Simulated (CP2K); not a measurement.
**P2H4 (SMILES PP): PBE0/aug-cc-pVDZ**

What is the energy change on altering one bond length of P2H4 at PBE0/aug-cc-pVDZ? 

Program for the calculation: CP2K 2026.2.

### Step 1. Starting point

The species is P2H4 (6 atoms), meant as a singlet with charge 0. SMILES: `PP`. The shape is that of a PBE0-D4/def2-TZVP optimisation. This is one conformer, not always the lowest.

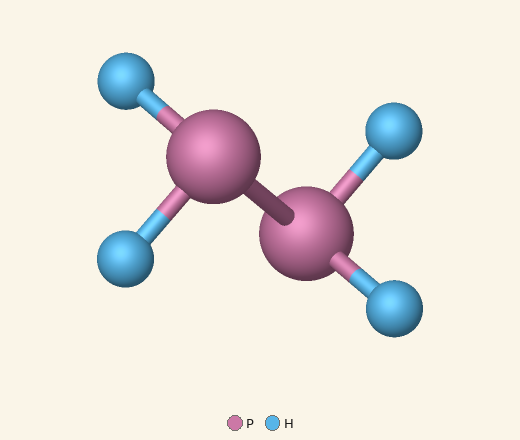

The structure, seen from a chosen angle (phosphorus pink, hydrogen blue).

### Step 2. A single-point energy at PBE0/aug-cc-pVDZ

The input, gas.inp:

```
&FORCE_EVAL
 METHOD QUICKSTEP
 &DFT
  BASIS_SET_FILE_NAME ./aug_cc_pvdz.basis
  POTENTIAL_FILE_NAME POTENTIAL
  CHARGE 0
  MULTIPLICITY 1
  &QS
   METHOD GAPW
   EPS_DEFAULT 1.0E-10
  &END QS
  &MGRID
   CUTOFF 280
   REL_CUTOFF 50
   NGRIDS 4
  &END MGRID
  &POISSON
   PERIODIC NONE
   POISSON_SOLVER MULTIPOLE
  &END POISSON
  &SCF
   SCF_GUESS ATOMIC
   EPS_SCF 1.0E-07
   MAX_SCF 150
   ADDED_MOS 5
   &DIAGONALIZATION
    ALGORITHM STANDARD
   &END DIAGONALIZATION
   &MIXING
    METHOD DIRECT_P_MIXING
    ALPHA 0.4
   &END MIXING
  &END SCF
  &XC
   &XC_FUNCTIONAL
    &HYB_GGA_XC_PBEH
    &END HYB_GGA_XC_PBEH
   &END XC_FUNCTIONAL
   &HF
    FRACTION 0.25
    &SCREENING
     EPS_SCHWARZ 1.0E-10
     SCREEN_ON_INITIAL_P F
    &END SCREENING
    &INTERACTION_POTENTIAL
     POTENTIAL_TYPE COULOMB
    &END INTERACTION_POTENTIAL
    &MEMORY
     MAX_MEMORY 1050
    &END MEMORY
   &END HF
  &END XC
  &PRINT
   &MOMENTS
    PERIODIC F
    REFERENCE COM
    MAX_MOMENT 1
   &END MOMENTS
   &MO ON
    ENERGIES T
    OCCUPATION_NUMBERS T
    NDIGITS 6
    &EACH
     QS_SCF 0
    &END EACH
    ADD_LAST NUMERIC
   &END MO
   &LOWDIN ON
   &END LOWDIN
   &HIRSHFELD OFF
   &END HIRSHFELD
   &MO_MOLDEN ON
    NDIGITS 8
   &END MO_MOLDEN
  &END PRINT
 &END DFT
 &SUBSYS
  &CELL
   ABC [angstrom] 9.7 11.6 10.8
   PERIODIC NONE
  &END CELL
  &COORD
   P      0.365100    -1.048800    -0.082300
   P     -0.365200     1.049100     0.078100
   H     -0.497000    -1.521600     0.945000
   H     -0.572100    -1.392900    -1.094900
   H      0.502800     1.524600    -0.942900
   H      0.566400     1.389600     1.097000
  &END COORD
  &TOPOLOGY
   &CENTER_COORDINATES
   &END CENTER_COORDINATES
  &END TOPOLOGY
  &KIND P
   BASIS_SET aug-cc-pVDZ
   POTENTIAL ALL
   LEBEDEV_GRID 194
   RADIAL_GRID 100
  &END KIND
  &KIND H
   BASIS_SET aug-cc-pVDZ
   POTENTIAL ALL
   LEBEDEV_GRID 194
   RADIAL_GRID 100
  &END KIND
 &END SUBSYS
&END FORCE_EVAL

&GLOBAL
 PROJECT_NAME gas
 RUN_TYPE ENERGY
 PRINT_LEVEL MEDIUM
&END GLOBAL
```

Launch:

```
$ OMP_NUM_THREADS=1 cp2k.psmp -i gas.inp > gas.out 2>&1
```

The log of the run:

```text
CP2K| version string:                                       CP2K version 2026.2
 CP2K| Input file name                                                   gas.inp

 GLOBAL| Basis set file name                                 ./aug_cc_pvdz.basis
 GLOBAL| Potential file name                                           POTENTIAL
 GLOBAL| Coordinate file name                                      __STD_INPUT__
 GLOBAL| Method name                                                        CP2K
 GLOBAL| Project name                                                        gas
 GLOBAL| Run type                                                         ENERGY
 GLOBAL| FFT library                                                       FFTW3
 GLOBAL| Diagonalization library                                       ScaLAPACK
 GLOBAL| Global print level                                               MEDIUM
 GLOBAL| Total number of message passing processes                             1
 GLOBAL| Number of threads for this process                                    1
 GLOBAL| CPU model name                                                  UNKNOWN

 CELL| Volume [angstrom^3]:                                          1215.216000
 CELL| Vector a [angstrom]:       9.700     0.000     0.000   |a| =     9.700000
 CELL| Vector b [angstrom]:       0.000    11.600     0.000   |b| =    11.600000
 CELL| Vector c [angstrom]:       0.000     0.000    10.800   |c| =    10.800000
 CELL| Angle (b,c), alpha [degree]:                                    90.000000
 CELL| Angle (a,c), beta  [degree]:                                    90.000000
 CELL| Angle (a,b), gamma [degree]:                                    90.000000
 CELL| Numerically orthorhombic:                                             YES
 CELL| Periodicity                                                          NONE

 GENERATE|  Preliminary Number of Bonds generated:                             0
 GENERATE|  Achieved consistency in connectivity generation.

 PW_GRID| Information for grid number                                          1
 PW_GRID| Cutoff [a.u.]                                                     23.7
 PW_GRID| spherical cutoff:                                                   NO
 PW_GRID|   Bounds   1              0      49                Points:          50
 PW_GRID|   Bounds   2              0      49                Points:          50
 PW_GRID|   Bounds   3              0      49                Points:          50
 PW_GRID| Volume element (a.u.^3)  0.6561E-01     Volume (a.u.^3)      8200.6842
 PW_GRID| Grid span                                                    HALFSPACE

 DFT| Spin restricted Kohn-Sham (RKS) calculation                            RKS
 DFT| Multiplicity                                                             1
 DFT| Number of spin states                                                    1
 DFT| Charge                                                                   0
 DFT| Self-interaction correction (SIC)                                       NO
 DFT| Cutoffs: density                                              1.000000E-10
 DFT|          gradient                                             1.000000E-10
 DFT|          tau                                                  1.000000E-10
 DFT|          cutoff_smoothing_range                               0.000000E+00
 DFT| XC density smoothing                                                  NONE
 DFT| XC derivatives                                                          PW

 FUNCTIONAL| HYB_GGA_XC_PBEH:
 FUNCTIONAL| {scale=1.000, spin-unpolarized}

[... 183 lines left out ...]
  Step     Update method      Time    Convergence         Total energy    Change
[... 1 line left out ...]
  Decoupling Energy:                                               0.0000546098
[... 2 lines left out ...]
  Decoupling Energy:                                               0.0000337406
[... 1 line left out ...]
  Decoupling Energy:                                               0.0000240713
[... 1 line left out ...]
  Decoupling Energy:                                               0.0000188962
[... 1 line left out ...]
  Decoupling Energy:                                               0.0000159713
[... 1 line left out ...]
  Decoupling Energy:                                               0.0000142715
[... 1 line left out ...]
  Decoupling Energy:                                               0.0000132660
[... 1 line left out ...]
  Decoupling Energy:                                               0.0000117355
[... 1 line left out ...]
  Decoupling Energy:                                               0.0000117157
[... 1 line left out ...]
  Decoupling Energy:                                               0.0000117246
[... 1 line left out ...]
  Decoupling Energy:                                               0.0000117239
[... 1 line left out ...]
  Decoupling Energy:                                               0.0000117238
[... 1 line left out ...]
  Decoupling Energy:                                               0.0000117238
[... 1 line left out ...]
  Decoupling Energy:                                               0.0000117238
[... 2 lines left out ...]
  *** SCF run converged in    14 steps ***

  Electronic density on regular grids:        -20.8074090761       13.1925909239
  Core density on regular grids:               34.0000000000        0.0000000000
  Hard and soft densities (Lebedev):          -67.4038749272      -54.2112844077
  Total Rho_soft + Rho1_hard - Rho1_soft      -33.9999995956
  Total charge density (r-space):               0.0000004044
  Total Rho_soft + Rho0_soft (g-space):         0.0000003343

  Overlap energy of the core charge distribution:               0.00000032606270
  Self energy of the core charge distribution:               -300.85737559883847
  Core Hamiltonian energy:                                   -385.54652505784406
  Hartree energy:                                              79.62866834893032
  Exchange-correlation energy:                                 -8.29681065488952
  Hartree-Fock Exchange energy:                               -11.65440325444856

  GAPW| Exc from hard and soft atomic rho1:                   -27.71933107246227
  GAPW| local Eh = 1 center integrals:                        -30.39126669501796

  Total energy:                                              -684.83704365850781

 MO| EIGENVALUES AND OCCUPATION NUMBERS
 MO|
 MO|  Index      Eigenvalue [a.u.]        Eigenvalue [eV]             Occupation
 MO|      1             -77.239555           -2101.795174               2.000000
 MO|      2             -77.239543           -2101.794854               2.000000
 MO|      3              -6.623551            -180.235986               2.000000
[... 18 lines of this table left out ...]
 MO|     22               0.026919               0.732508               0.000000
 MO| Sum:                                                              34.000000
 MO| E(Fermi):           -0.252045 a.u.         -6.858487 eV
 MO| Band gap:            0.237634 a.u.          6.466362 eV

 !-----------------------------------------------------------------------------!
                     Mulliken Population Analysis

 #  Atom  Element  Kind  Atomic population                           Net charge
       1     P        1         15.807383                             -0.807383
       2     P        1         15.807599                             -0.807599
       3     H        2          0.596191                              0.403809
       4     H        2          0.596429                              0.403571
       5     H        2          0.596369                              0.403631
       6     H        2          0.596030                              0.403970
 # Total charge                             34.000000                  0.000000

 !-----------------------------------------------------------------------------!

 LOWDIN POPULATION ANALYSIS

 #  Atom  Element  Kind  Atomic population                           Net charge
       1     P        1         14.761635                              0.238365
       2     P        1         14.761617                              0.238383
       3     H        2          1.119110                             -0.119110
       4     H        2          1.119245                             -0.119245
       5     H        2          1.119274                             -0.119274
       6     H        2          1.119119                             -0.119119
 # Total charge                             34.000000                  0.000000

 ELECTRIC/MAGNETIC MOMENTS
  Reference Point [Bohr]              9.17047164     10.95783446     10.19893222
  Charges
    Electronic=    -34.00000000    Core=    34.00000000    Total=     0.00000000
  Dipoles are based on the traditional operator.
  Dipole moment [Debye]
    X=  0.2124200E-03 Y= -0.1476801E-03 Z=  0.3609361E-02  Total=      0.0036186

 ENERGY| Total FORCE_EVAL ( QS ) energy [hartree]           -684.837043658507810

 MEMORY| Estimated peak process memory [MiB]                                 748

 -------------------------------------------------------------------------------
 ----                             MULTIGRID INFO                            ----
 -------------------------------------------------------------------------------
 count for grid        1:          27855          cutoff [a.u.]          140.00
 count for grid        2:           1451          cutoff [a.u.]           46.67
 count for grid        3:           2021          cutoff [a.u.]           15.56
 count for grid        4:            526          cutoff [a.u.]            5.19
 total gridlevel count  :          31853

 -------------------------------------------------------------------------------
 -                                                                             -
 -                                T I M I N G                                  -
 -                                                                             -
 -------------------------------------------------------------------------------
 SUBROUTINE                       CALLS  ASD         SELF TIME        TOTAL TIME
                                MAXIMUM       AVERAGE  MAXIMUM  AVERAGE  MAXIMUM
 CP2K                                 1  1.0    0.047    0.047   27.077   27.077
 qs_energies                          1  2.0    0.000    0.000   26.734   26.734
 scf_env_do_scf                       1  3.0    0.000    0.000   26.563   26.563
 scf_env_do_scf_inner_loop           14  4.0    0.002    0.002   26.562   26.562
 qs_ks_update_qs_env                 14  5.0    0.000    0.000   25.017   25.017
 rebuild_ks_matrix                   14  6.0    0.000    0.000   25.016   25.016
 qs_ks_build_kohn_sham_matrix        14  7.0    0.003    0.003   25.016   25.016
 qs_vxc_create                       14  8.0    0.000    0.000   11.609   11.609
 xc_vxc_pw_create                    14  9.0    0.102    0.102   11.609   11.609
 xc_rho_set_and_dset_create          14 10.0    0.071    0.071    9.211    9.211
 xc_functional_eval                 182 10.1    0.002    0.002    9.011    9.011
 libxc_lda_eval                     182 11.1    9.007    9.007    9.010    9.010
 hfx_ks_matrix                       14  8.0    0.000    0.000    6.968    6.968
 integrate_four_center               14  9.0    0.004    0.004    6.967    6.967
 integrate_four_center_main          14 10.0    0.002    0.002    6.363    6.363
 -------------------------------------------------------------------------------

 -------------------------------------------------------------------------------
```

Run time: 28 s. Hardware: 1 thread of Arm Neoverse V2, shared host; peak memory 0.72 GiB.

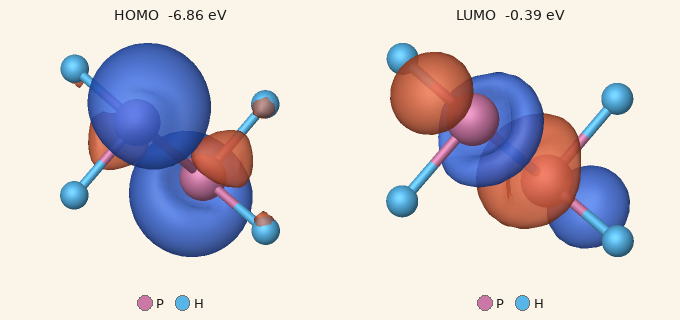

Frontier orbitals of this run, surfaces at ±0.2 Å^-3/2.

(Continued in part 2 of 2.)
